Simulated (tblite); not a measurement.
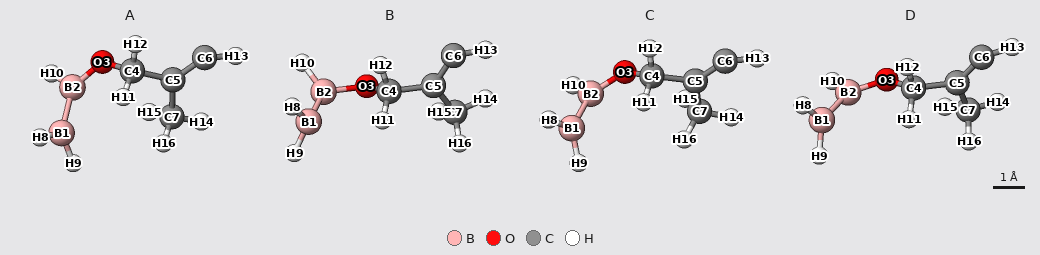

4 geometries from one relaxation of C4H9B2O (multiplicity 2), in shuffled order. The picture is a ball-and-stick view, seen at a tilt.

All numbers below come from tblite 0.8.0, GFN2-xTB geometry optimisation, gas phase. 

> Order the frames from highest to lowest energy.

B, D, C, A. They are steps 0, 90, 145, 202, at +33.6 kcal/mol, +1.02 kcal/mol, +0.54 kcal/mol relative to the last. The largest move after the best rigid fit is that of H9, 1.50 Å. By element the largest moves are H 1.50 Å, O 1.06 Å, C 0.84 Å, B 0.81 Å. Some distances before and after: B2–O3 1.459 → 1.336 Å, C5–C6 1.343 → 1.293 Å, C4–H12 1.123 → 1.095 Å, C7–H14 1.114 → 1.086 Å. Bond angles that change, for instance: C5–C6–H13 122.9° → 140.0°, B2–O3–C4 110.7° → 123.9°, B1–B2–O3 119.7° → 129.6°. Groups turn about O3–C4 by about 70°. The energy falls by 33.6 kcal/mol in 202 geometry steps. Cost: 1.1 s on 1 thread of Arm Neoverse V1, on a shared host.
